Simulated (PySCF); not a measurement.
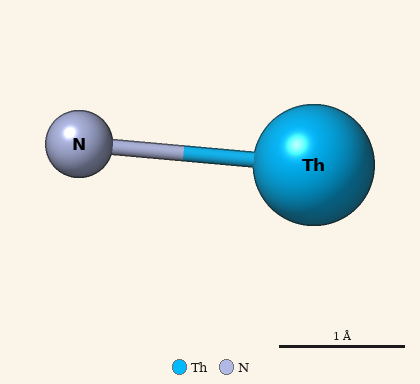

A diatomic species, drawn at its MP2/ANO-RCC-VDZP (ROHF) bond length. Charge 0, doublet. Singly occupied orbitals: σ↑. Program: PySCF 2.14.0; spin-free X2C-1e, Gaussian nucleus.

Give the equilibrium distance, the harmonic wavenumber and the dissociation energy to ground-configuration atoms with M06-2X/ANO-RCC-VDZP (UKS); MP2/ANO-RCC-VDZP (ROHF); PBE0/ANO-RCC-VDZP (UKS); r2SCAN0/ANO-RCC-VDZP (UKS).

The species is ThN.

```
                     level  r_e (Å)  ω_e (cm⁻¹)  D_e (eV)
 M06-2X/ANO-RCC-VDZP (UKS)    1.852         993      5.73
   MP2/ANO-RCC-VDZP (ROHF)    1.888         868      6.45
   PBE0/ANO-RCC-VDZP (UKS)    1.852         963      6.16
r2SCAN0/ANO-RCC-VDZP (UKS)    1.849         972      5.57
```
